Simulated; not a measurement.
## Electronic structure of F₂GeH₂O₂···NH₃ in real space

```xyz
11

Ge    0.0317   -0.2399    0.1033
F    -0.1788   -0.1492    1.7900
O     1.7025   -0.2778   -0.3777
H     1.8968   -1.0741   -0.8872
F    -0.8203    1.1091   -0.5395
O    -0.6906   -1.7150   -0.4813
H    -1.6242   -1.8064   -0.2659
N     1.4014    2.2900    1.2845
H     2.0954    1.7712    0.7516
H     0.6872    2.6234    0.6421
H     0.9532    1.6408    1.9545
```

Not at a stationary point (largest force 0.8 eV/Å).

These are results of RKS PBE0-D4/def2-SVP, not measurements.

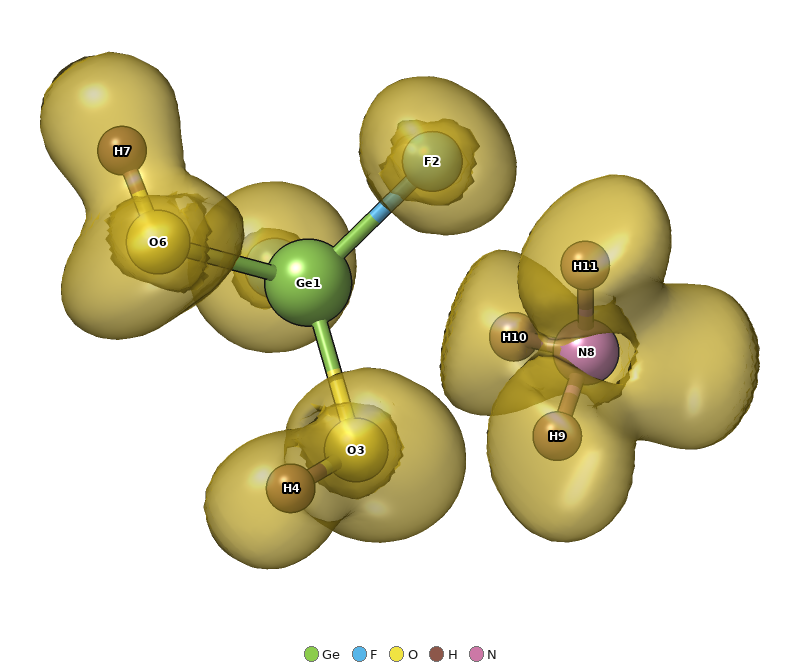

Figure 1. Isosurface of the ELF at 0.75 (yellow), seen at a tilt. Core shells and regions of very low density are left out.

Question: Describe the localisation domains.

Answer: The surface consists of two regions wrapped around F (the valence shell of each), one joined region spread over several atoms (H, N), in which their bonds and any lone pairs are merged and two joined regions spread over several atoms (H, O), in which their bonds and any lone pairs are merged. Profiles from the grid: Ge1···N8 (3.11 Å): the ELF dips to about 0.05 between them. Ge–F (1.70 Å): the ELF peaks at about 0.80 in the valence shell of F, 0.6 Å from its nucleus, and is about 0.25 at the midpoint.

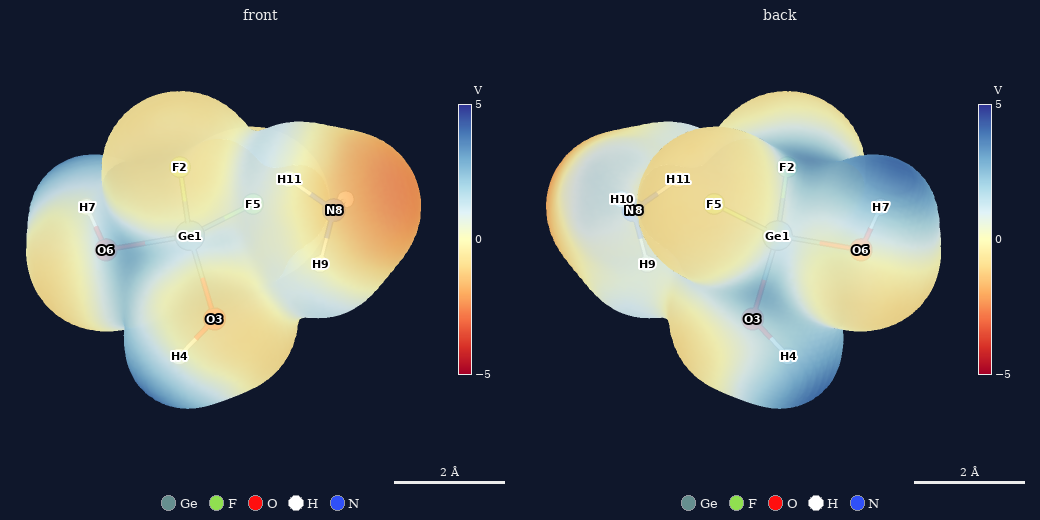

Figure 2. The electrostatic potential painted on the density surface at 0.004 e/bohr³, seen from the front and from behind; red is negative and blue positive.

Question: Where is the surface potential most negative and most positive?

Answer: The most negative region (about −2.5 V) lies over N8, the most positive (about +4.0 V) over H4 and H7. N8 is a likely acceptor of a hydrogen bond.

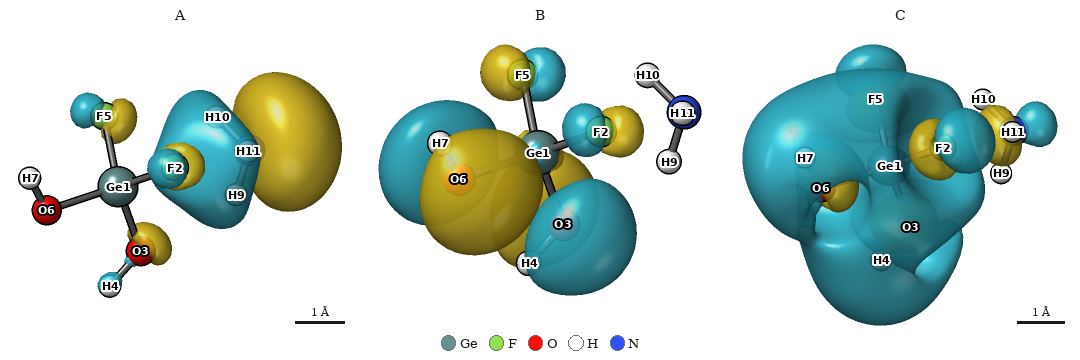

Figure 3. Three frontier orbitals at ±0.06 Å⁻³ᐟ² (yellow and cyan are the two phases), in no order.

Question: Which picture is the HOMO−1, the HOMO and the LUMO?

Answer: B is the HOMO−1 (−9.95 eV). Its weight (Hirshfeld) is mainly on O6 (about 55 %) and O3 (about 30 %); largely a combination of lone pairs on O6 and O3. A is the HOMO (−7.15 eV). It lies mainly on N8 (about 80 %); largely a lone pair of N8. C is the LUMO (−0.67 eV). Its weight (Hirshfeld) is mainly on Ge1 (about 35 %), O3 (about 15 %), O6 (about 10 %), F5 (about 10 %), F2 (about 10 %) and H4 (about 10 %).

Question: What is the HOMO–LUMO gap?

Answer: 6.48 eV between the orbital energies.

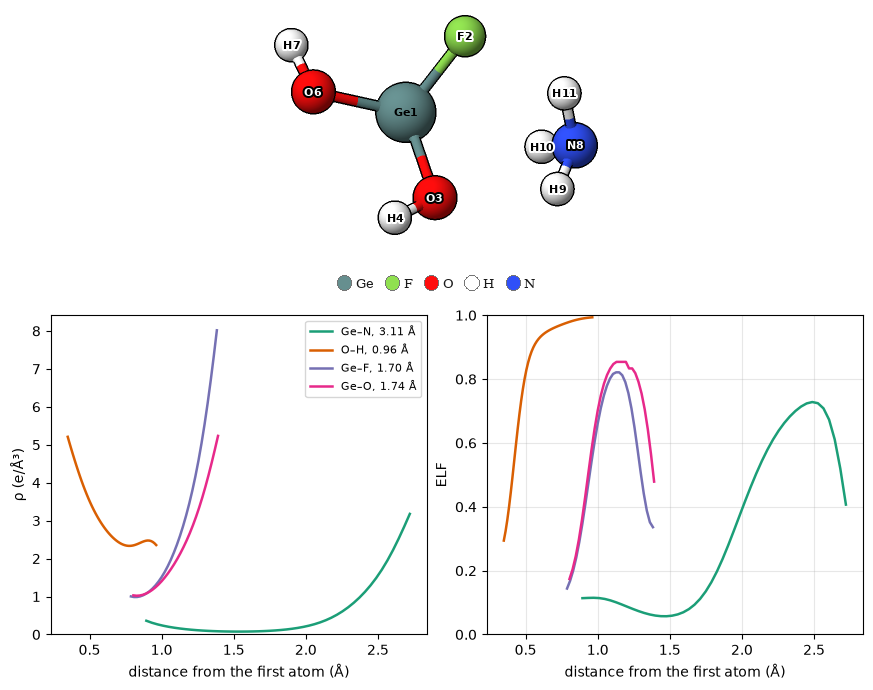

Figure 4. Electron density and ELF along straight lines between neighbouring atoms. The curves leave out the atomic cores. The structure is drawn too.

Question: What can be read from the curves?

Answer: Ge1···N8 (3.11 Å): the density falls to about 0.08 e/Å³ on the way; the ELF dips to about 0.05 between them.
O–H (0.96 Å): the density is about 3.7 e/Å³ at the midpoint; the ELF climbs to about 1 towards the hydrogen, as it does in any bond to H; an ordinary covalent bond to hydrogen.
Ge–F (1.70 Å): the density is about 1 e/Å³ at the midpoint; the ELF peaks at about 0.80 in the valence shell of F, 0.6 Å from its nucleus, and is about 0.25 at the midpoint.
Ge–O (1.74 Å): ρ at the midpoint is about 1 e/Å³; the ELF peaks at about 0.85 in the valence shell of O, 0.6 Å from its nucleus, and is about 0.30 at the midpoint.

The PBE0-D4/def2-SVP relaxation behind this (11 atoms in its input) took 26 s (wall time) on 4 threads of Arm Neoverse V2, with a peak memory of 0.35 GiB. Launch command: `dft run input.yaml --threads 4 --pin off --max-ram 5120MiB --backend cpu --events-out ev --progress --plain --runs-dir out`. The host was shared, and the program was a development build.
